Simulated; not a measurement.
C$_{2}$H$_{10}$BN: geometry relaxation

- system: C$_{2}$H$_{10}$BN
- method: RKS r2SCAN-D4/6-31G

The input holds or restrains some coordinates. It belongs to a series of runs on one base structure; here: pulled along the bonds that form and break, towards end B. Figures and captions count atoms from 1; the log counts them from 0 in places.

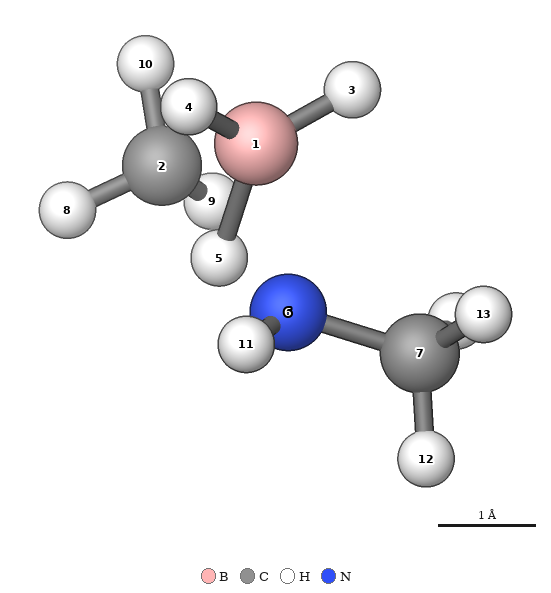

Figure 1. The input geometry (ball-and-stick view, seen at a tilt; atoms are numbered from 1 in the order of the input). Bond lengths as drawn: B–H 1.17 to 1.45 Å, C–H 1.09 to 1.10 Å, C–N 1.44 Å and H–N 1.01 Å.

Summary

- outcome: converged under the restraints of the input
- total energy: −4399.8637 eV
- mean-field energy: −4399.8102 eV
- largest force (length of the vector) at the end, held atoms and coordinates included: 2.481 eV/Å
- hardware: 1 thread of Arm Neoverse V1, 24 GiB of memory available, shared host
- wall time: 56 s
- peak memory: 0.15 GiB

Input
```yaml
crystal:
  periodic: [false, false, false]
  atoms:
    - { symbol: B, position_ang: [-0.9334, -0.5649, -0.1376] }
    - { symbol: C, position_ang: [0.0336, -1.3957, 1.2109] }
    - { symbol: H, position_ang: [-0.6964, -1.0708, -1.1669] }
    - { symbol: H, position_ang: [-2.045, -0.4135, 0.2033] }
    - { symbol: H, position_ang: [0.1269, -0.0873, 0.7225] }
    - { symbol: "N", position_ang: [-0.0626, 1.0112, -0.024] }
    - { symbol: C, position_ang: [0.7659, 1.3754, -1.1444] }
    - { symbol: H, position_ang: [-0.1275, -1.0621, 2.2342] }
    - { symbol: H, position_ang: [1.0913, -1.5872, 1.0385] }
    - { symbol: H, position_ang: [-0.4691, -2.354, 1.1179] }
    - { symbol: H, position_ang: [-0.6845, 1.746, 0.271] }
    - { symbol: H, position_ang: [1.3547, 2.2713, -0.9099] }
    - { symbol: H, position_ang: [0.1881, 1.5734, -2.0598] }
    - { symbol: H, position_ang: [1.4581, 0.558, -1.3556] }
basis:
  gaussian: { orbitals: "6-31G" }
hamiltonian:
  xc: r2scan
  dispersion: d4
relax:
  f_tol: 0.15
  max_steps: 25
  restrain:
    - { distance: [0, 5], at: 1.55, k: 30.0 }
    - { distance: [4, 1], at: 1.07, k: 30.0 }
    - { distance: [0, 1], at: 2.9, k: 30.0 }
    - { distance: [4, 5], at: 2.32, k: 30.0 }
```

Launch command:
```bash
dft run input.yaml --threads 1 --pin off --max-ram 2048MiB --backend cpu --events-out ev --progress --plain --runs-dir out
```

Output
```
The last accepted step is kept in [file] (removed where the run ends without a failure and the disk answers)
Engine: dft, aarch64-unknown-linux-gnu
Functional definition: r2SCAN
  parameter k0 = 0.174
  parameter k1 = 0.065
  parameter a1 = 4.9479
  exchange = r2scan_x(k0 = k0, k1 = k1, a1 = a1)
  correlation = r2scan_c
897 factors; integrals over basis functions are off by at most 1.6e-4 eV
mean field evaluation 1: about -4390.2488 eV, gradient 5.5e1 eV
mean field evaluation 2: about -4383.9662 eV, gradient 7.4e1 eV
mean field evaluation 4: about -4397.4587 eV, gradient 3.2e0 eV
mean field evaluation 8: about -4397.4754 eV, gradient 5.3e-2 eV
mean field -4397.47542590 eV, -161.6042411860 hartree, gradient 4.9e-5 eV, S^2 0.000000; 0 other end points of the search recorded, 0 dependent functions left out
the calculation of the forces begins
reference -4397.47543320 eV, -161.6042414541 hartree; 17, 17 occupied and 39, 39 virtual orbitals, 897 factors
relax step   1: F+E_penalty+E_count = -4397.53057696 eV  Δ(F+E_penalty+E_count) = +0.000e0 eV  max|allowed force component| = 2.631e0 eV/Å  E_restraint = 33.31644433 eV  max|allowed force component, restraints' pulls added| = 3.170e1 eV/Å  Δτ_max = 0.0000 Å  (24 SCF iters, accepted)
  distance B 0 - N 5 = 1.8042 Å
  distance H 4 - C 1 = 1.3997 Å
  distance B 0 - C 1 = 1.8557 Å
  distance H 4 - N 5 = 1.3416 Å
these checks for a lower state are left out or cut short: starts, cluster_reference, orbital_swaps, neighbouring_geometries, increment
897 factors; integrals over basis functions are off by at most 1.8e-4 eV
mean field evaluation 16: about -4397.2084 eV, gradient 1.2e0 eV
mean field -4397.20727788 eV, -161.5943869279 hartree, gradient 6.9e-5 eV, S^2 0.000000; 0 other end points of the search recorded, 0 dependent functions left out
[... from here on the field's lines of each further geometry are left out, up to the last ...]
relax step   2: F+E_penalty+E_count = -4397.26288691 eV  Δ(F+E_penalty+E_count) = +2.677e-1 eV  max|allowed force component| = 4.210e0 eV/Å  E_restraint = 16.77858983 eV  max|allowed force component, restraints' pulls added| = 2.364e1 eV/Å  Δτ_max = 0.1950 Å  (28 SCF iters, accepted)
relax step   3: F+E_penalty+E_count = -4397.59824806 eV  Δ(F+E_penalty+E_count) = -3.354e-1 eV  max|allowed force component| = 5.181e0 eV/Å  E_restraint = 5.87006244 eV  max|allowed force component, restraints' pulls added| = 1.335e1 eV/Å  Δτ_max = 0.1999 Å  (28 SCF iters, accepted)
relax step   4: F+E_penalty+E_count = -4398.36587248 eV  Δ(F+E_penalty+E_count) = -7.676e-1 eV  max|allowed force component| = 3.394e0 eV/Å  E_restraint = 0.70590893 eV  max|allowed force component, restraints' pulls added| = 3.316e0 eV/Å  Δτ_max = 0.1950 Å  (28 SCF iters, accepted)
relax step   5: F+E_penalty+E_count = -4399.29288472 eV  Δ(F+E_penalty+E_count) = -9.270e-1 eV  max|allowed force component| = 3.499e0 eV/Å  E_restraint = 0.10752767 eV  max|allowed force component, restraints' pulls added| = 1.415e0 eV/Å  Δτ_max = 0.1949 Å  (25 SCF iters, accepted)
relax step   6: F+E_penalty+E_count = -4399.52639435 eV  Δ(F+E_penalty+E_count) = -2.335e-1 eV  max|allowed force component| = 3.095e0 eV/Å  E_restraint = 0.10711309 eV  max|allowed force component, restraints' pulls added| = 1.232e0 eV/Å  Δτ_max = 0.2000 Å  (26 SCF iters, accepted)
relax step   7: F+E_penalty+E_count = -4399.75906856 eV  Δ(F+E_penalty+E_count) = -2.327e-1 eV  max|allowed force component| = 2.074e0 eV/Å  E_restraint = 0.10752385 eV  max|allowed force component, restraints' pulls added| = 6.375e-1 eV/Å  Δτ_max = 0.1402 Å  (25 SCF iters, accepted)
relax step   8: F+E_penalty+E_count = -4399.80801405 eV  Δ(F+E_penalty+E_count) = -4.895e-2 eV  max|allowed force component| = 2.379e0 eV/Å  E_restraint = 0.10458440 eV  max|allowed force component, restraints' pulls added| = 4.032e-1 eV/Å  Δτ_max = 0.1998 Å  (24 SCF iters, accepted)
relax step   9: F+E_penalty+E_count = -4399.84557709 eV  Δ(F+E_penalty+E_count) = -3.756e-2 eV  max|allowed force component| = 2.041e0 eV/Å  E_restraint = 0.10721527 eV  max|allowed force component, restraints' pulls added| = 2.953e-1 eV/Å  Δτ_max = 0.2000 Å  (23 SCF iters, accepted)
relax step  10: F+E_penalty+E_count = -4399.85899065 eV  Δ(F+E_penalty+E_count) = -1.341e-2 eV  max|allowed force component| = 2.201e0 eV/Å  E_restraint = 0.10657549 eV  max|allowed force component, restraints' pulls added| = 1.722e-1 eV/Å  Δτ_max = 0.0467 Å  (23 SCF iters, accepted)
the calculation of the forces begins
reference -4399.81015632 eV, -161.6900409465 hartree; 17, 17 occupied and 39, 39 virtual orbitals, 897 factors
relax step  11: F+E_penalty+E_count = -4399.86370176 eV  Δ(F+E_penalty+E_count) = -4.711e-3 eV  max|allowed force component| = 2.267e0 eV/Å  E_restraint = 0.10321716 eV  max|allowed force component, restraints' pulls added| = 1.475e-1 eV/Å  Δτ_max = 0.0874 Å  (21 SCF iters, accepted)
```

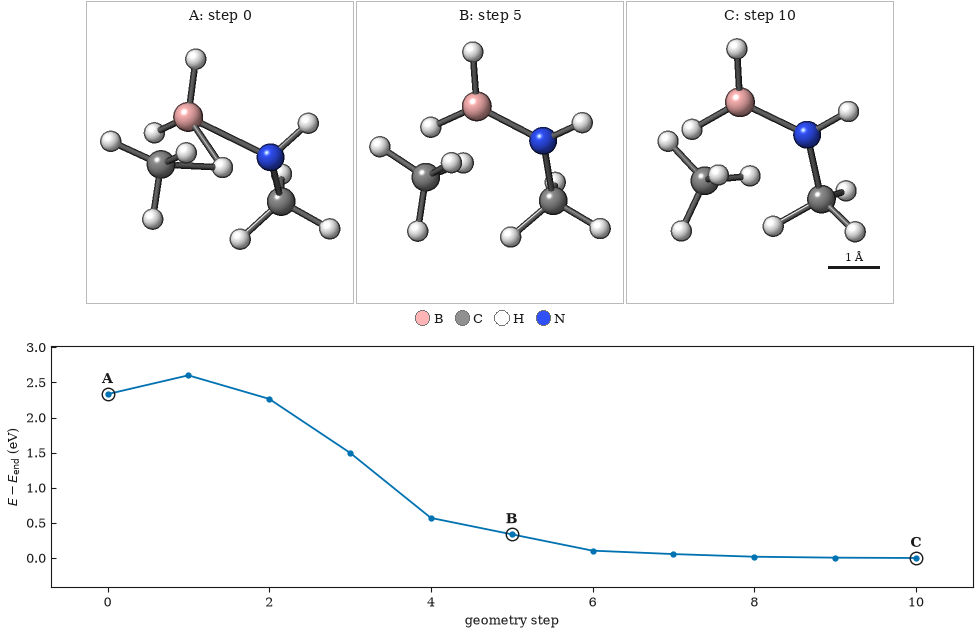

Figure 2. Frames of the restrained relaxation (ball-and-stick view, seen at a tilt) above the curves, on which the letters mark them (the first geometry is step 0 here and step 1 in the log).

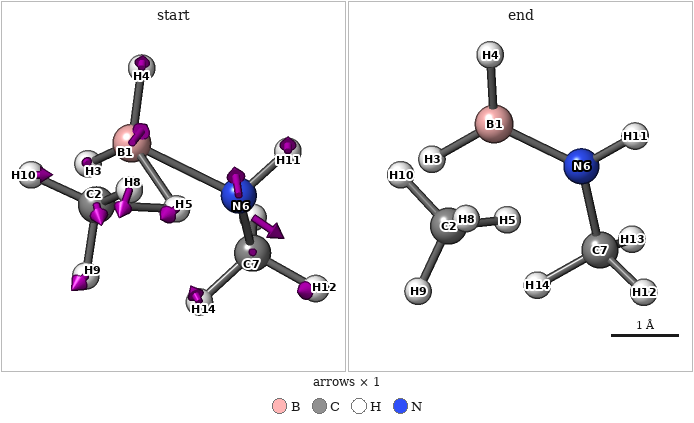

Figure 3. Before (left) and after (right) the restrained relaxation, at one scale (ball-and-stick view, seen at a tilt). The pink arrows give the displacements, at true length. Over 10 geometry steps the energy falls by 2.333 eV. Largest force component: 2.6 eV/Å at the start, 2.3 eV/Å at the end. N6 moves most after the best rigid fit: 0.68 Å. Largest moves by element: N 0.68 Å, H 0.65 Å, B 0.64 Å, C 0.47 Å. Distances before and after: B1–H5 1.446 → 2.284 Å, B1–N6 1.804 → 1.470 Å, C2–H5 1.400 → 1.084 Å, B1–H3 1.171 → 1.196 Å. New bonds form: C2–H5 (1.40 → 1.08 Å). Among the angles that change: H5–C2–H10 145.7° → 109.5°, H5–C2–H8 92.9° → 110.1°, B1–N6–C7 116.7° → 125.8°. (Atoms are counted from 1 in the order of the input.)

```
  distance B 0 - N 5 = 1.4698 Å
  distance H 4 - C 1 = 1.0835 Å
  distance B 0 - C 1 = 2.9130 Å
  distance H 4 - N 5 = 2.3299 Å
897 factors; integrals over basis functions are off by at most 1.8e-4 eV
mean field -4399.81014857 eV, -161.6900406616 hartree, gradient 4.6e-5 eV, S^2 0.000000; 1 other end points of the search recorded, 0 dependent functions left out
the calculation of the forces begins
reference -4399.81015632 eV, -161.6900409465 hartree; 17, 17 occupied and 39, 39 virtual orbitals, 897 factors
Total energy: -4399.86370952 eV, -161.6920089900 hartree
Atom 0 at    -1.239735    -0.211333    -0.587067 Å, force     1.004718     2.266502    -0.094351 eV/Å
Atom 1 at     0.358605    -1.406249     1.534910 Å, force     0.253935    -0.517335     0.456369 eV/Å
Atom 2 at    -0.799276    -1.073668    -1.289373 Å, force     0.014282     0.001151     0.021068 eV/Å
Atom 3 at    -2.258334    -0.310197     0.031679 Å, force    -0.000664    -0.026119    -0.005811 eV/Å
Atom 4 at     0.297391    -0.420275     1.089745 Å, force     0.102649     0.121265     0.058256 eV/Å
Atom 5 at    -0.515968     1.065593    -0.509988 Å, force    -1.270612    -1.885308    -0.331731 eV/Å
Atom 6 at     0.730214     1.387365    -1.209484 Å, force     0.078058     0.045418    -0.046314 eV/Å
Atom 7 at     0.313868    -1.329461     2.628870 Å, force    -0.019360    -0.000909    -0.104634 eV/Å
Atom 8 at     1.300330    -1.892142     1.250815 Å, force    -0.080779     0.063793    -0.010374 eV/Å
Atom 9 at    -0.477205    -2.018931     1.183074 Å, force     0.020458     0.022398     0.029413 eV/Å
Atom 10 at    -0.895182     1.817330     0.056975 Å, force    -0.003584    -0.030534    -0.047497 eV/Å
Atom 11 at     1.442626     1.889135    -0.533979 Å, force    -0.070273    -0.099503    -0.101015 eV/Å
Atom 12 at     0.556538     2.046985    -2.078334 Å, force     0.033425    -0.091785     0.147468 eV/Å
Atom 13 at     1.186228     0.455650    -1.567743 Å, force    -0.062253     0.130966     0.029152 eV/Å
Dipole moment:     0.199076     0.347059     0.012423 e Å
```

Trajectory as extended XYZ (Å, eV, eV/Å), 8 of the 11 frames kept, from step=1 to step=11
```
14
Properties=species:S:1:pos:R:3:forces:R:3 step=1 energy=-4397.53058
B    -0.9334   -0.5649   -0.1376    1.1043   1.0873   0.6176
C     0.0336   -1.3957    1.2109   -0.5076   0.2763  -0.6375
H    -0.6964   -1.0708   -1.1669    0.2486  -0.3386  -0.5140
H    -2.0450   -0.4135    0.2033   -0.5435   0.0134   0.3194
H     0.1269   -0.0873    0.7225    0.3523   1.5837  -0.3557
N    -0.0626    1.0112   -0.0240   -1.0710  -2.6313   0.6853
C     0.7659    1.3754   -1.1444    0.4854   0.1428  -0.3988
H    -0.1275   -1.0621    2.2342   -0.0296   0.1126   0.2853
H     1.0913   -1.5872    1.0385    0.3092  -0.0467  -0.0401
H    -0.4691   -2.3540    1.1179   -0.2694  -0.2416  -0.1708
H    -0.6845    1.7460    0.2710   -0.2583   0.1269   0.3818
H     1.3547    2.2713   -0.9099    0.0985   0.0183  -0.0464
H     0.1881    1.5734   -2.0598   -0.0197  -0.0444  -0.0393
H     1.4581    0.5580   -1.3556    0.1008  -0.0587  -0.0867
14
Properties=species:S:1:pos:R:3:forces:R:3 step=2 energy=-4397.26289
B    -0.9866   -0.4277   -0.2548    2.0778   2.5956   0.9387
C     0.1062   -1.4361    1.3023   -1.1401   1.0794  -1.6688
H    -0.6958   -1.0747   -1.1816    0.2761  -0.3605  -0.5495
H    -2.0598   -0.4104    0.2044   -0.6140   0.0295   0.3517
H     0.1445   -0.2540    0.8221   -0.8769  -0.9998  -0.4203
N    -0.1150    1.0574   -0.0981   -1.5896  -4.2105   0.6473
C     0.7714    1.3841   -1.1583    0.1948   0.5503  -0.7529
H    -0.1244   -1.0593    2.2593    0.2017  -0.0165   1.7706
H     1.1157   -1.5937    1.0428    1.6296  -0.6398   0.3811
H    -0.4667   -2.3561    1.1212   -0.1050   0.5479  -0.3452
H    -0.6947    1.7648    0.2721   -0.6217   1.1858   0.3619
H     1.3572    2.2734   -0.9104    0.1951   0.1174  -0.0972
H     0.1899    1.5751   -2.0652    0.3128   0.1804  -0.6201
H     1.4582    0.5571   -1.3558    0.0593  -0.0593   0.0027
14
Properties=species:S:1:pos:R:3:forces:R:3 step=4 energy=-4398.36587
B    -1.0861   -0.1346   -0.4806    1.2144   0.8847   0.9900
C     0.2306   -1.5377    1.4743   -1.2911   0.0736  -1.3695
H    -0.6889   -1.0571   -1.1826   -0.0977   0.8448  -0.1076
H    -2.0579   -0.3947    0.2055    0.1533   0.6218  -0.3570
H     0.1504   -0.5942    0.9879   -1.2622   0.7360  -1.6396
N    -0.2889    1.1142   -0.2961   -3.3942  -2.8668   0.9416
C     0.7695    1.4077   -1.1983    0.4585   0.5943  -1.0001
H    -0.0986   -1.0917    2.3749    0.7225  -0.8246   2.3034
H     1.2094   -1.6550    1.0916    1.8088  -1.2746   1.2139
H    -0.4645   -2.3179    1.1072    0.4078   0.6635   0.1350
H    -0.7194    1.8262    0.2983    0.6334  -0.0228  -0.3440
H     1.3623    2.2787   -0.9109   -0.0149   0.0872   0.0454
H     0.2295    1.5971   -2.1209    0.8603   0.4273  -0.9964
H     1.4527    0.5589   -1.3502   -0.1989   0.0555   0.1848
14
Properties=species:S:1:pos:R:3:forces:R:3 step=5 energy=-4399.29288
B    -1.1555   -0.1111   -0.5193    2.0671   2.5241   0.2866
C     0.2647   -1.5573    1.5171   -0.3838   0.4698  -0.5761
H    -0.7380   -0.9553   -1.1972    0.3141  -0.4402  -0.9369
H    -2.0549   -0.3333    0.1434   -1.4150   0.0470   0.8423
H     0.1139   -0.6458    0.9725   -0.4383   0.5308  -0.7179
N    -0.4083    1.1482   -0.3875   -1.0511  -3.4988  -1.0896
C     0.7437    1.4331   -1.2340   -0.0580   0.0956  -0.5256
H    -0.0153   -1.2047    2.5101    0.7139  -0.8313   0.5565
H     1.2934   -1.7670    1.2247    0.2338  -0.6072   1.0202
H    -0.4335   -2.3114    1.1361    0.2126   0.0275   0.2063
H    -0.6960    1.8073    0.2759   -0.3487   1.3292   1.0044
H     1.3469    2.2817   -0.8951   -0.1997   0.0683   0.1125
H     0.3191    1.6481   -2.2211    0.6177   0.2118  -0.3042
H     1.4200    0.5674   -1.3254   -0.2646   0.0733   0.1216
14
Properties=species:S:1:pos:R:3:forces:R:3 step=7 energy=-4399.75907
B    -1.2111   -0.1001   -0.5387    0.8788   2.0152   0.1263
C     0.2953   -1.5415    1.5122    0.1811  -0.1351   0.5340
H    -0.8146   -0.9445   -1.2932   -0.0403   0.1089  -0.0291
H    -2.1991   -0.2585    0.1353    0.1778   0.1524  -0.1518
H     0.0064   -0.6619    0.9429    0.1092   0.0695   0.0960
N    -0.4537    1.1584   -0.4432   -1.2081  -2.0739  -0.3624
C     0.7522    1.4326   -1.2421   -0.0562   0.0279  -0.2190
H     0.1692   -1.3077    2.5878    0.1688  -0.2205  -0.4189
H     1.3413   -1.7791    1.2714   -0.1861  -0.0355   0.1901
H    -0.3552   -2.3743    1.2318    0.0523  -0.0307   0.0532
H    -0.7468    1.8786    0.2064    0.0338   0.0437  -0.1052
H     1.3332    2.2622   -0.8201   -0.1175  -0.0155   0.0078
H     0.4751    1.6872   -2.2832    0.1843  -0.0083   0.2704
H     1.4077    0.5484   -1.2672   -0.1777   0.1017   0.0086
14
Properties=species:S:1:pos:R:3:forces:R:3 step=8 energy=-4399.80801
B    -1.2148   -0.1444   -0.5409    0.6941   2.3793   0.1692
C     0.3315   -1.5070    1.5086    0.0311  -0.6076   0.1832
H    -0.8445   -0.9960   -1.2829    0.1522  -0.1118  -0.0494
H    -2.1861   -0.2476    0.1535   -0.0384  -0.0252  -0.1281
H     0.1550   -0.6039    0.9403    0.1361   0.2163   0.0393
N    -0.4913    1.1321   -0.4780   -1.0625  -1.9449  -0.5257
C     0.7424    1.4251   -1.2189    0.0374   0.0841   0.0754
H     0.2321   -1.2961    2.5706   -0.0244   0.0539   0.2207
H     1.3328   -1.8862    1.3036    0.1232  -0.0320  -0.0356
H    -0.4050   -2.2653    1.2206    0.0493   0.0472   0.0272
H    -0.8708    1.9062    0.0521    0.0030  -0.0372   0.1106
H     1.3601    2.1549   -0.6730   -0.0831  -0.1128  -0.0777
H     0.5348    1.8230   -2.2207    0.0105   0.0774  -0.0168
H     1.3239    0.5048   -1.3347   -0.0287   0.0133   0.0079
14
Properties=species:S:1:pos:R:3:forces:R:3 step=10 energy=-4399.85899
B    -1.2435   -0.1914   -0.5644    1.1858   2.2008  -0.2008
C     0.3568   -1.4374    1.5257    0.1891  -0.4952   0.3517
H    -0.7976   -1.0539   -1.2631   -0.0444  -0.0306   0.0114
H    -2.2540   -0.2870    0.0630   -0.0462  -0.0194   0.0159
H     0.3005   -0.4661    1.0461    0.1067   0.0863   0.0559
N    -0.5086    1.0790   -0.5031   -1.3604  -1.7533  -0.2846
C     0.7282    1.4017   -1.2188    0.1054  -0.0508  -0.0113
H     0.2661   -1.3204    2.6102   -0.0106  -0.0049  -0.0028
H     1.3166   -1.9162    1.2955   -0.0884   0.0442  -0.0116
H    -0.4590   -2.0740    1.1637    0.0833   0.0589   0.0365
H    -0.8852    1.8368    0.0558   -0.0145   0.0077  -0.0143
H     1.4168    1.9650   -0.5688   -0.0605  -0.0873  -0.1035
H     0.5443    1.9988   -2.1297    0.0028  -0.0774   0.1684
H     1.2187    0.4650   -1.5119   -0.0480   0.1208  -0.0109
14
Properties=species:S:1:pos:R:3:forces:R:3 step=11 energy=-4399.86370
B    -1.2397   -0.2113   -0.5871    1.0047   2.2665  -0.0944
C     0.3586   -1.4062    1.5349    0.2539  -0.5173   0.4564
H    -0.7993   -1.0737   -1.2894    0.0143   0.0012   0.0211
H    -2.2583   -0.3102    0.0317   -0.0007  -0.0261  -0.0058
H     0.2974   -0.4203    1.0897    0.1026   0.1213   0.0583
N    -0.5160    1.0656   -0.5100   -1.2706  -1.8853  -0.3317
C     0.7302    1.3874   -1.2095    0.0781   0.0454  -0.0463
H     0.3139   -1.3295    2.6289   -0.0194  -0.0009  -0.1046
H     1.3003   -1.8921    1.2508   -0.0808   0.0638  -0.0104
H    -0.4772   -2.0189    1.1831    0.0205   0.0224   0.0294
H    -0.8952    1.8173    0.0570   -0.0036  -0.0305  -0.0475
H     1.4426    1.8891   -0.5340   -0.0703  -0.0995  -0.1010
H     0.5565    2.0470   -2.0783    0.0334  -0.0918   0.1475
H     1.1862    0.4556   -1.5677   -0.0623   0.1310   0.0292
```
